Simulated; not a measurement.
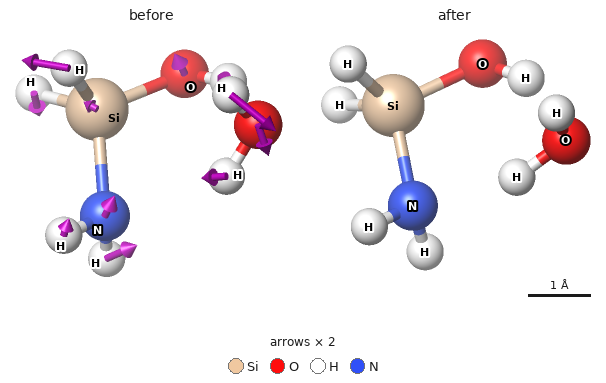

The structure of SiNH7O2 before (left) and after (right) a relaxation, at one scale. The purple arrows give the displacements, 2 times their true length.

A ball-and-stick model, seen at a tilt.

The run was meant to prepare an end point of a later path (reaction) calculation, from a guessed geometry; whether the relaxed structure still is that end point isn't judged here.

Theory: RKS PBE-D4/6-31G* in the program. Settings: no spin polarisation; force threshold 0.03 eV/Å; at most 50 steps.

**Summarise the run.**

The energy falls by 2.71 kcal/mol in 9 accepted moves (11 points after the start). The largest force component goes from 0.52 to 0.007 eV/Å. The line search rejected the trial steps at points 5, 8 of the run, counted from 0. The largest move after the best rigid fit is that of an H atom, 0.47 Å. Largest moves by element: H 0.47 Å, O 0.29 Å, N 0.22 Å, Si 0.14 Å. Some distances before and after: H–O 0.979 → 1.004 Å, N–Si 1.799 → 1.782 Å. Among the angles between lasting bonds that change: O–Si–N 112.2° → 108.5°, Si–O–H 107.1° → 109.5°, H–Si–O 104.1° → 106.4°. The run took 15 s on 2 threads of Intel(R) Xeon(R) Platinum 8488C (Sapphire Rapids), with other jobs on the host, peak memory 0.12 GiB.
